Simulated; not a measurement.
# Calculations on CH₆BrFSi₂

### Relaxation

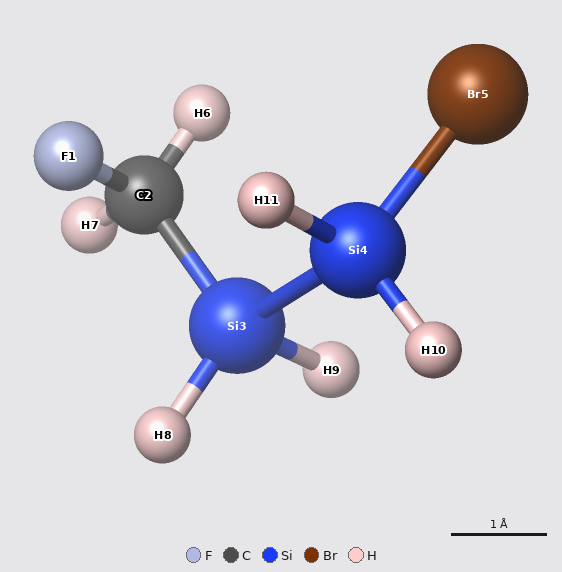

CH6BrFSi2, before the relaxation. The picture is a ball-and-stick view, seen from a free direction.

The run was meant to prepare an end point of a later path (torsion) calculation, from a guessed geometry; whether the relaxed structure still is that end point isn't judged here.

Method: RKS PBE-D4/def2-SVP.

The input:
```yaml
crystal:
  periodic: [false, false, false]
  atoms:
    - { symbol: F, position_ang: [-1.8909, 1.0036, -0.2129] }
    - { symbol: C, position_ang: [-0.727, 1.26, -0.8012] }
    - { symbol: Si, position_ang: [0.1759, -0.3181, -0.8744] }
    - { symbol: Si, position_ang: [0.5364, -1.0607, 1.2918] }
    - { symbol: Br, position_ang: [1.6054, 0.4056, 2.4692] }
    - { symbol: H, position_ang: [-0.2115, 2.047, -0.2153] }
    - { symbol: H, position_ang: [-0.8756, 1.6691, -1.7967] }
    - { symbol: H, position_ang: [-0.4611, -1.3176, -1.7002] }
    - { symbol: H, position_ang: [1.5464, -0.0906, -1.4519] }
    - { symbol: H, position_ang: [1.225, -2.3493, 1.3323] }
    - { symbol: H, position_ang: [-0.8576, -1.306, 1.9798] }
basis:
  gaussian: { orbitals: def2-SVP }
hamiltonian:
  xc: pbe
  dispersion: d4
relax:
  f_tol: 0.015
  max_steps: 40
```

Launched with:
```bash
dft run input.yaml --threads 2 --pin off --max-ram 3072MiB --backend cpu --events-out ev --progress --plain --runs-dir out
```

### Predict the outcome.

Br5 moves most after the best rigid fit: 0.27 Å. Largest moves by element: Br 0.27 Å, F 0.22 Å, H 0.17 Å, Si 0.11 Å, C 0.06 Å. Near-neighbour distances that change, for instance: C2–Si3 1.820 → 1.917 Å, Si4–Br5 2.163 → 2.259 Å, Si4–H11 1.574 → 1.502 Å, F1–C2 1.329 → 1.398 Å. Among the angles between lasting bonds that change: Si3–Si4–Br5 111.6° → 105.4°, Si4–Si3–H9 105.4° → 110.4°, Si3–Si4–H11 108.7° → 112.5°. The energy falls by 0.429 eV in 9 accepted moves (11 points after the start). Largest force component: 2.9 eV/Å at the start, 0.0084 eV/Å at the end. The line search rejected the trial steps at points 7, 10 of the run, counted from 0. Cost: 37 s on 2 threads of Arm Neoverse V1 (shared host), peak memory 0.18 GiB.

Step by step:

```
step  E − E(0), eV  largest force component, eV/Å      note
   0        0.0000                         2.8771          
   1       -0.3642                         0.8652          
   2       -0.4128                         0.2978          
   3       -0.4215                         0.1035          
   4       -0.4238                         0.0394          
   5       -0.4262                         0.0717          
   6       -0.4272                         0.0657          
   7       -0.4164                         0.3339  rejected
   8       -0.4282                         0.0232          
   9       -0.4285                         0.0262          
  10       -0.4284                         0.0222  rejected
  11       -0.4287                         0.0084
```

The structure at the end:

```xyz
11

F    -1.8391    1.0765   -0.0149
C    -0.6906    1.3016   -0.7788
Si    0.2464   -0.3649   -0.9192
Si    0.4529   -1.1354    1.2897
Br    1.3936    0.5701    2.4339
H    -0.0545    2.0609   -0.2701
H    -0.9827    1.7090   -1.7729
H    -0.5403   -1.3370   -1.7580
H     1.6062   -0.1575   -1.5331
H     1.3493   -2.3354    1.4261
H    -0.8758   -1.4448    1.9179
```

The end point in the same view:

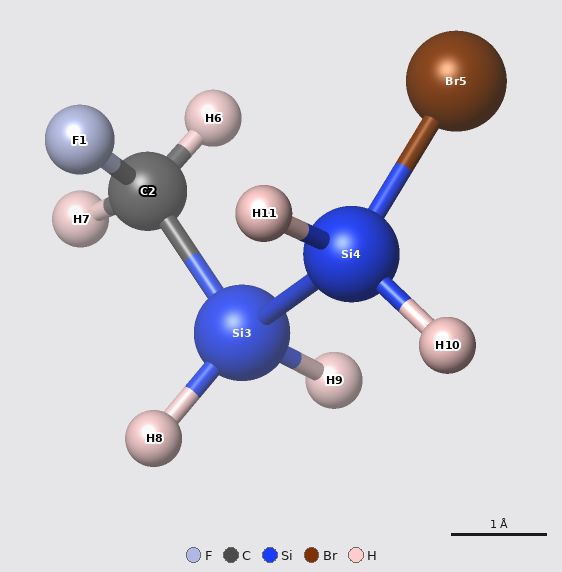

### Relaxation

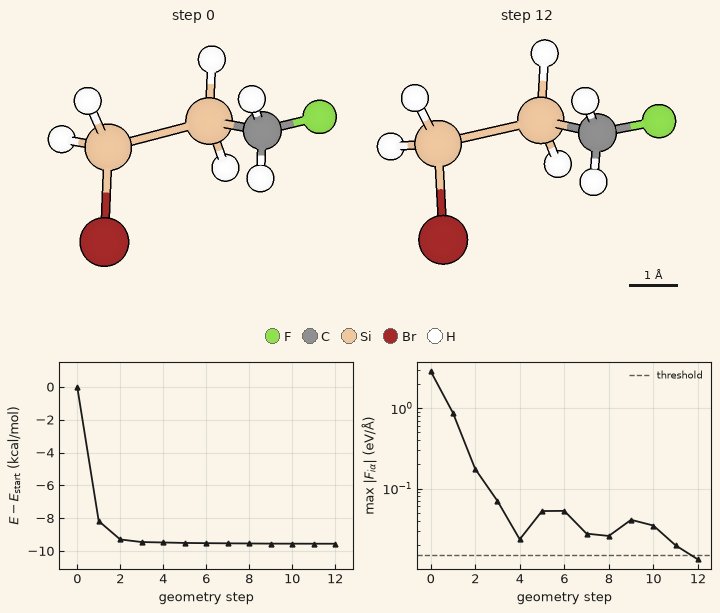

First and last geometry of a relaxation of CH$_{6}$BrFSi$_{2}$, with the history of the run. Style: ball-and-stick. Shown from a free direction.

The run was meant to prepare an end point of a later path (torsion) calculation, from a guessed geometry; whether the relaxed structure still is that end point isn't judged here.

All numbers below come from RKS PBE-D4/def2-SVP.

Input file:
```yaml
crystal:
  periodic: [false, false, false]
  atoms:
    - { symbol: F, position_ang: [-1.8909, 1.0036, -0.2129] }
    - { symbol: C, position_ang: [-0.727, 1.26, -0.8012] }
    - { symbol: Si, position_ang: [0.1759, -0.3181, -0.8744] }
    - { symbol: Si, position_ang: [2.19616, 0.03945, -1.95355] }
    - { symbol: Br, position_ang: [1.90793, 0.87541, -3.92767] }
    - { symbol: H, position_ang: [-0.2115, 2.047, -0.2153] }
    - { symbol: H, position_ang: [-0.8756, 1.6691, -1.7967] }
    - { symbol: H, position_ang: [0.34364, -0.95511, 0.41121] }
    - { symbol: H, position_ang: [-0.57442, -1.2905, -1.7433] }
    - { symbol: H, position_ang: [3.01209, -1.17109, -2.0252] }
    - { symbol: H, position_ang: [3.04135, 1.06829, -1.11456] }
basis:
  gaussian: { orbitals: def2-SVP }
hamiltonian:
  xc: pbe
  dispersion: d4
relax:
  f_tol: 0.015
  max_steps: 40
```

Command:
```bash
dft run input.yaml --threads 2 --pin off --max-ram 3072MiB --backend cpu --events-out ev --progress --plain --runs-dir out
```

Question: Did the run converge, and what did it change?

Answer: It converged. Br5 moves most after the best rigid fit: 0.22 Å. By element the largest moves are Br 0.22 Å, H 0.18 Å, F 0.17 Å, Si 0.10 Å, C 0.07 Å. Among the contacts that change: C2–Si3 1.820 → 1.917 Å, Si4–Br5 2.163 → 2.260 Å, Si4–H11 1.574 → 1.505 Å, F1–C2 1.329 → 1.392 Å. Bond angles that change, for instance: Si3–Si4–Br5 111.6° → 106.1°, C2–Si3–H8 113.8° → 109.9°, Si3–Si4–H11 108.7° → 112.5°. Over 12 geometry steps the energy falls by 9.56 kcal/mol. The largest force component goes from 2.9 to 0.013 eV/Å.

### Path

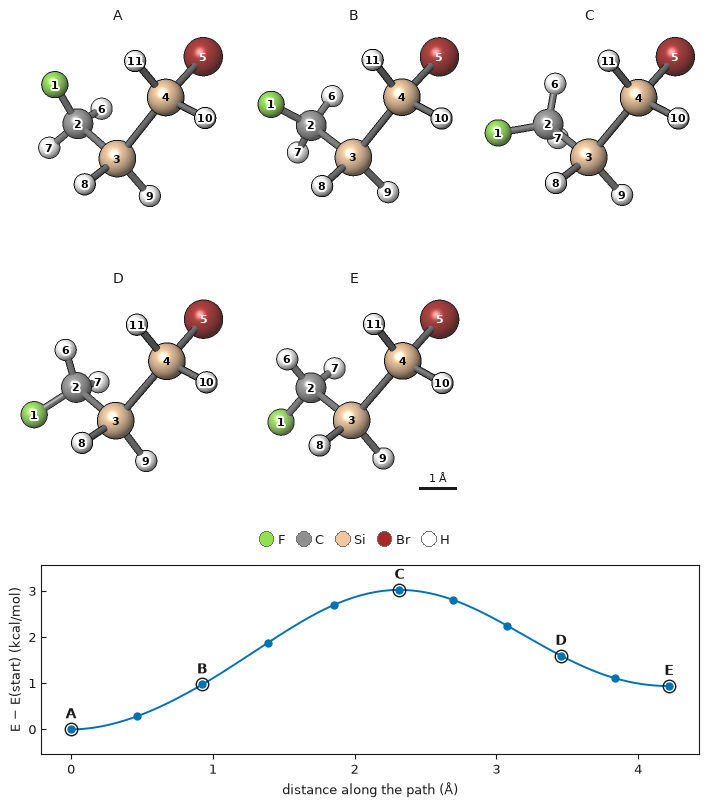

A nudged-elastic-band calculation for CH₆BrFSi₂. Images are numbered from 0 (start) to 10 (end). Frames A to E are images 0, 2, 5, 8, 10. The picture is a ball-and-stick view, seen from a free direction.

Computed with RKS PBE-D4/def2-SVP. Run with 9 movable images; climbing image; force threshold 0.05 eV/Å; iteration limit 60; starting path by image-dependent pair potential.

> Read off the barrier and say what moves.

Forward barrier 3.03 kcal/mol, backward barrier 2.09 kcal/mol, with image 5 at the top; the reaction energy is +0.94 kcal/mol. The motion is a rotation about the C2–Si3 bond by about 130°. No bond forms or breaks between the ends. Bond angles that change up to the highest image, for instance: C2–Si3–Si4 105.0° → 108.2°, F1–C2–Si3 107.6° → 110.7°. The band converged in 6 iterations. The largest component of the band force went from 0.69 to 0.026 eV/Å. The climbing image converged on the top of the path. Its vibrational analysis gives one imaginary mode (95i cm⁻¹), as a transition state must have.
